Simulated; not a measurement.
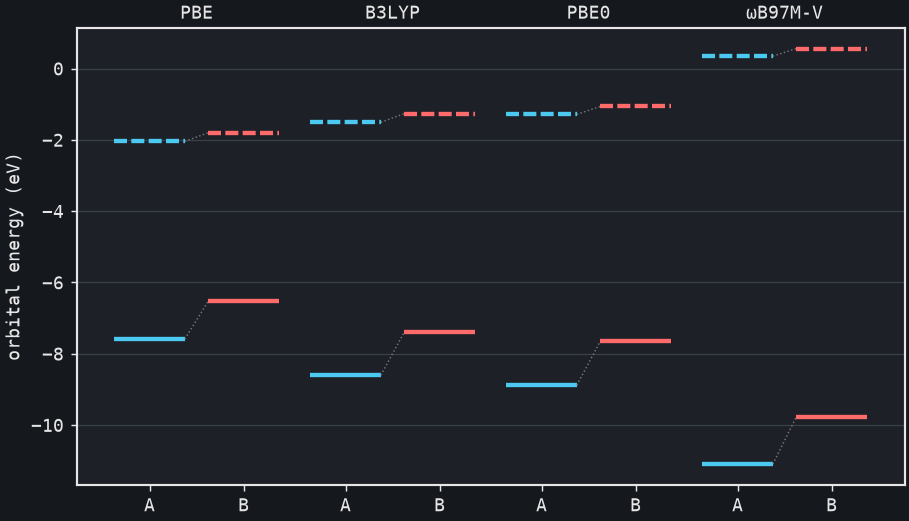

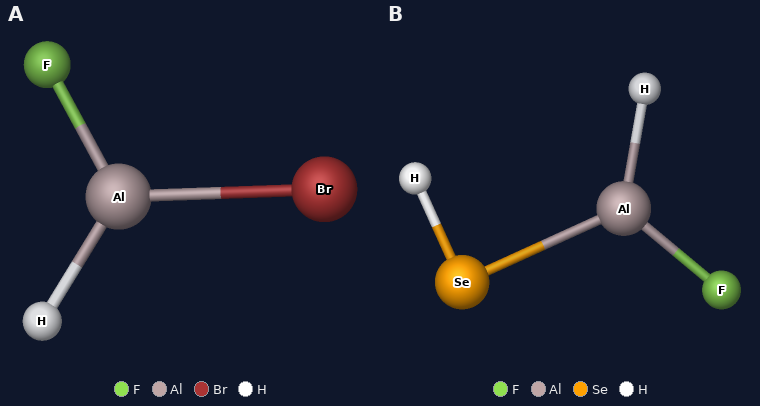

One change: A, AlHBrF (SMILES [F][AlH][Br]), becomes B, AlH₂SeF (SMILES [F][AlH][SeH]). Br on Al is replaced by SeH. HOMO (solid) and LUMO (dashed) computed in def2-TZVPP at PBE0-D4/def2-TZVP geometries, both minima by their frequencies, gas phase. Empty levels above zero depend strongly on the basis.

Q: What does the change do to HOMO and LUMO?

A: PBE: the HOMO rises by 1.06 eV, the LUMO rises by 0.24 eV, and the separation goes from 5.55 to 4.72 eV. B3LYP: the HOMO rises by 1.21 eV, the LUMO rises by 0.24 eV, and the separation goes from 7.10 to 6.13 eV. PBE0: the HOMO rises by 1.24 eV, the LUMO rises by 0.22 eV, and the separation goes from 7.60 to 6.58 eV. ωB97M-V: the HOMO rises by 1.33 eV, the LUMO rises by 0.21 eV, and the separation goes from 11.44 to 10.33 eV.

Q: Do the functionals agree on the effect?

A: They agree on the direction for both levels; the HOMO shift lies between 1.06 and 1.33 eV and the LUMO shift between 0.21 and 0.24 eV, while the separations themselves differ by up to 5.9 eV between functionals.
